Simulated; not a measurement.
H2OSZn···HF

Input

```
crystal:
  periodic: [false, false, false]
  atoms:
    - {symbol: Zn, position_ang: [-0.356509, -0.379702, -0.564187]}
    - {symbol: F, position_ang: [0.522483, 0.173406, 1.770030]}
    - {symbol: O, position_ang: [-0.061644, -2.082984, -0.958146]}
    - {symbol: H, position_ang: [0.149300, 0.967830, 1.414119]}
    - {symbol: S, position_ang: [-0.888353, 1.735367, -0.382111]}
    - {symbol: H, position_ang: [0.406785, -2.564033, -0.272839]}
    - {symbol: H, position_ang: [0.228135, 2.150116, -1.006866]}
basis:
  gaussian: {orbitals: def2-TZVPP}
hamiltonian: {xc: pbe0, dispersion: d4}
output: {orbitals: {seedname: orbitals}}
```

Command:

```sh
dft run in.yaml --threads 4 --pin off --events-out ev --progress --plain --max-ram 9574MiB
```

The product side of a reaction path; geometry: PBE0-D4/def2-TZVP.

Method: RKS PBE0-D4/def2-TZVPP.

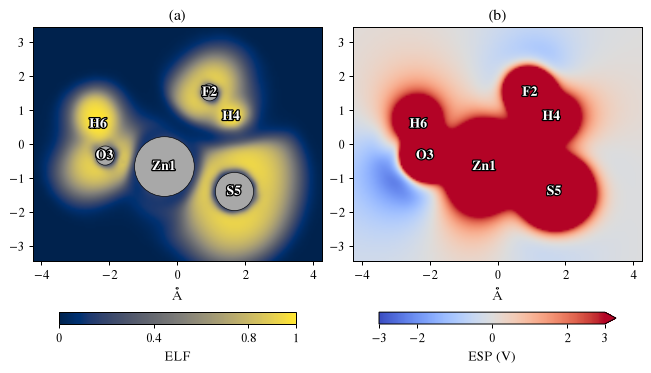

Figure 1. (a) electron localisation function; (b) electrostatic potential on the plane of atoms Zn1, O3 and H6. Grey discs cover the atomic cores in the ELF map.

> Describe what can be read from this map.

- The plane passes through Zn, F, O, H and S nuclei.
- Zn1···F2 (2.55 Å): the ELF dips to about 0.05 between them.
- Zn–O (1.77 Å): the ELF peaks at about 0.85 in the valence shell of O, 0.6 Å from its nucleus, and is about 0.20 at the midpoint.
- Zn–S (2.19 Å): the ELF peaks at about 0.85 in the valence shell of S, 0.9 Å from its nucleus, and is about 0.60 at the midpoint.
- F–H (0.95 Å): the ELF climbs to about 1 towards the hydrogen, as it does in any bond to H: a covalent bond by its length.
- O–H (0.96 Å): the ELF climbs to about 1 towards the hydrogen; a covalent bond by its length.
- The ELF also peaks beside S5, O3 and F2, away from the bonds: lone-pair regions.
- Outside the dense part of the complex the potential is most negative (−2.3 V) near O3.

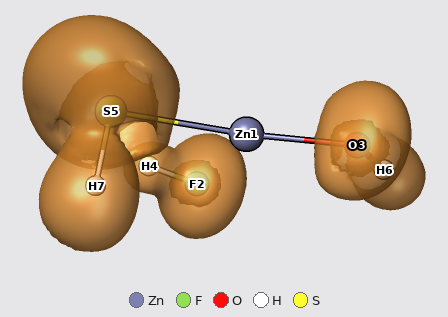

Figure 2. Isosurface of the ELF at 0.75 (orange), seen from one side. Only the valence region is drawn (cores and ρ < 0.01 e/Å³ removed).

> Identify the bonds, lone pairs and shells in this picture.

The surface consists of one joined region spread over several atoms (F, H), in which their bonds and any lone pairs are merged, one joined region spread over several atoms (H, O), in which their bonds and any lone pairs are merged and one joined region spread over several atoms (H, S), in which their bonds and any lone pairs are merged.

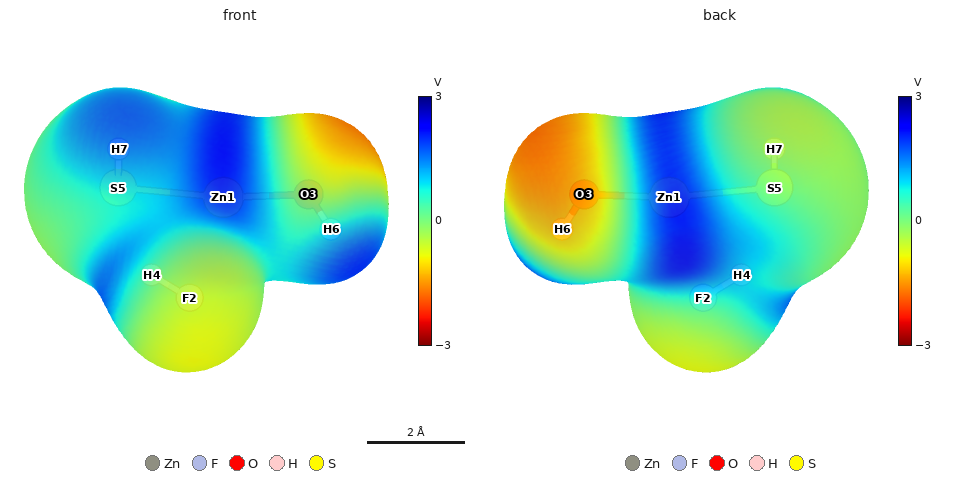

Figure 3. The molecular electrostatic potential painted on the density surface at 0.002 e/bohr³, seen from the front and from behind; the colour scale runs from red (negative) to blue (positive).

> Describe the electrostatic potential map.

The most negative region (about −1.7 V) lies over O3, the most positive (about +2.2 V) over Zn1. O3 is a likely acceptor of a hydrogen bond.

Run time: the PBE0-D4/def2-TZVPP run behind this (7 atoms in its input) took 2.5 s (wall time) on 4 threads of Arm Neoverse V1. The host was shared, and the program was a development build.
